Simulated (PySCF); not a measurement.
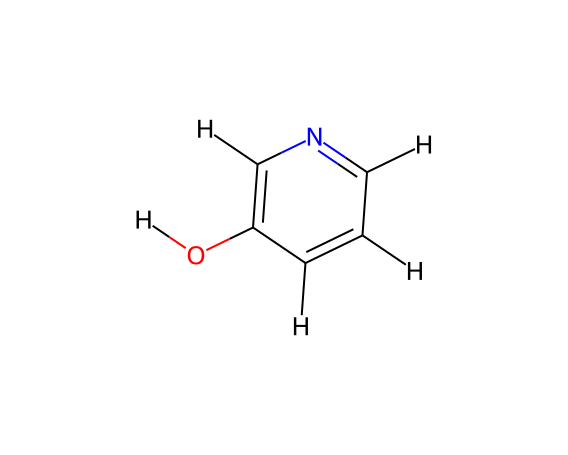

The picture comes from a calculation with PySCF.

2D structure.

Transcribe the drawing into SMILES.

Oc1cccnc1

What is the molecular formula?

C5H5NO.

An optimisation with PBE0-D3(BJ)/def2-SVP gave a structure of which point group?

Cs.

The PBE0-D3(BJ)/def2-SVP geometry optimisation behind this (12 atoms in its input) took 34 s (wall time) on one thread (processor not recorded).
